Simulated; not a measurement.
Input of the run:

```
crystal:
  lattice:
    - [4.0660914198, 0.0, 0.0]
    - [-2.0330457099, 3.5213384637, 0.0]
    - [0.0, 0.0, 4.9042134469]
  atoms:
    - { symbol: Be, position: [0.3333333333, 0.6666666667, 0.4103285494] }
    - { symbol: Be, position: [0.6666666667, 0.3333333333, 0.5896714506] }
    - { symbol: Be, position: [0.0, 0.0, 0.5] }
    - { symbol: Ge, position: [0.0, 0.0, 0.0] }
    - { symbol: F, position: [0.3333333333, 0.6666666667, 0.089731866] }
    - { symbol: F, position: [0.6666666667, 0.3333333333, 0.910268134] }
basis:
  ecutwfc: 420
kpoints:
  mp_grid: { grid: [12, 12, 8] }
  band_path:
    path:
      - [[0.0, 0.0, 0.0], [0.5, 0.0, 0.0], [0.33333333, 0.33333333, 0.0], [0.0, 0.0, 0.0], [0.0, 0.0, 0.5], [0.5, 0.0, 0.5], [0.33333333, 0.33333333, 0.5], [0.0, 0.0, 0.5]]
      - [[0.5, 0.0, 0.5], [0.5, 0.0, 0.0]]
      - [[0.33333333, 0.33333333, 0.5], [0.33333333, 0.33333333, 0.0]]
    npoints: 14
hamiltonian:
  xc: pbe
scf:
  occupations: { method: gaussian, width: 0.1 }
  n_extra_bands: 15
output:
  forces: true
  stress: true
  eigenvalues: true
  populations: true
  dos: { projected: true, de: 0.02, nscf_kmesh: { grid: [15, 15, 10] } }
  bader: true
  write_density: true
  write_potential: true
  elf: true
  volumetric_format: npy
```

Run as:
```bash
dft run input.yaml --threads 1 --pin off --max-ram 2560MiB --backend cpu --events-out ev --progress --plain --runs-dir out
```

What will the band structure and density of states look like? The path is Γ–M–K–Γ–A–L–H–A|L–M|H–K.

A metal: 3 bands cross the Fermi level along this path. Bands cross the Fermi level on Γ–M, K–Γ, Γ–A, A–L, H–A, L–M and H–K, and not on M–K and L–H. At L the nearest levels lie 0.34 eV below and 1.16 eV above the Fermi level. The density of states at the Fermi level is about 1.3 per eV and cell (mean within 0.25 eV), or 0.22 per atom.

The structure is an invented one, so it need not be a known or stable phase.

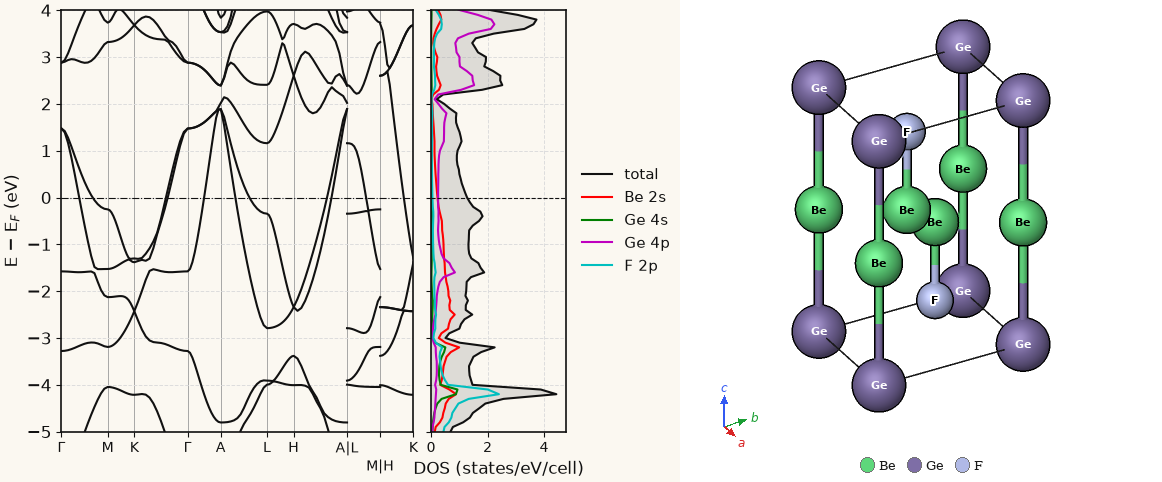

Band structure and density of states, beside the structure. Energies are counted from the Fermi level. The partial curves are projected on Löwdin-orthogonalised atomic shells.

Run time: the PBE single point behind this (6 atoms in its input) needed 3.8 min of wall time on one thread of Arm Neoverse N1, with a peak memory of 0.57 GiB. The host was shared with other jobs. The program was a development build.
